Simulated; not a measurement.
CHGeNSb (doublet)

```xyz
5

C    -1.2958   -0.0598   -0.6904
Ge   -0.4548   -0.3230    1.6101
N    -1.7956    0.8965   -0.2153
Sb   -0.1525   -1.8630   -0.7101
H     0.8411    0.5040    1.1464
```

Geometry: B3LYP-D3(BJ)/def2-SVP; core potentials replace the inner electrons of Sb.

These are results of isolated molecule in a Gaussian basis; Kohn-Sham density functional theory, functional PBE0, not measurements.

Q: What can the converged electron density, electron localisation function and spin density tell about the bonding?

A: C–N (1.18 Å): ρ at the midpoint is about 3.6 e/Å³; the ELF peaks at about 0.85 between the atoms (a multiple bond).
C–Sb (2.14 Å): the density is about 0.67 e/Å³ at the midpoint; the ELF peaks at about 0.90 in the valence shell of C, 0.7 Å from its nucleus, and drops to about 0.15 between the two atoms.
Ge–Sb (2.80 Å): ρ is about 0.36 e/Å³ halfway; the ELF is about 0.70 at the midpoint.
The unpaired spin (1 electron) lies mostly on Sb4 (about 0.9), in electrons by Hirshfeld's partition.

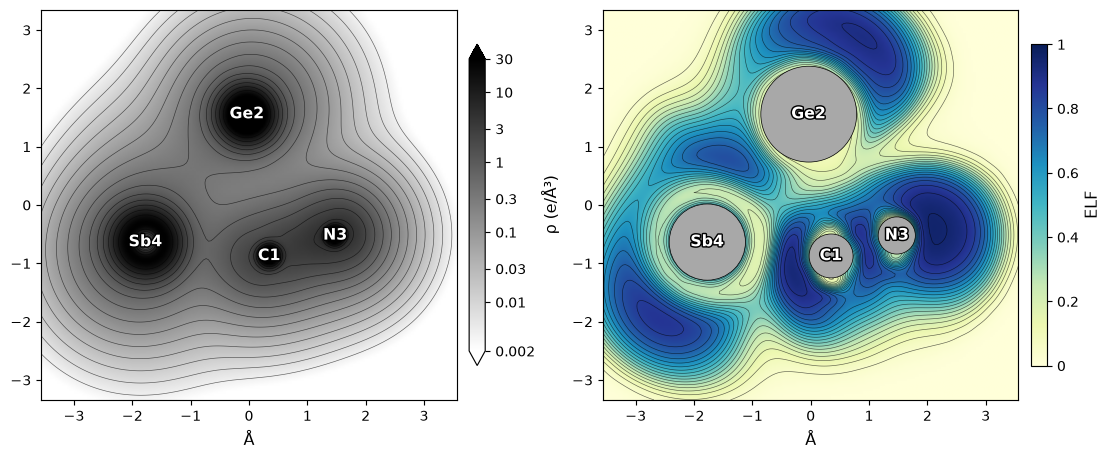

Computed electron density and electron localisation function on the plane of atoms N3, C1 and Sb4, in this order. Grey discs cover the atomic cores in the ELF map. 

The run behind this (5 atoms in its input) needed 6.9 s of wall time on 2 threads of Intel Xeon 6975P-C (Granite Rapids). Command: `dft run input.yaml --threads 2 --pin off --max-ram 4350MiB --events-out events.jsonl --progress --plain --runs-dir runs`. The host was shared, and the program was a development build.
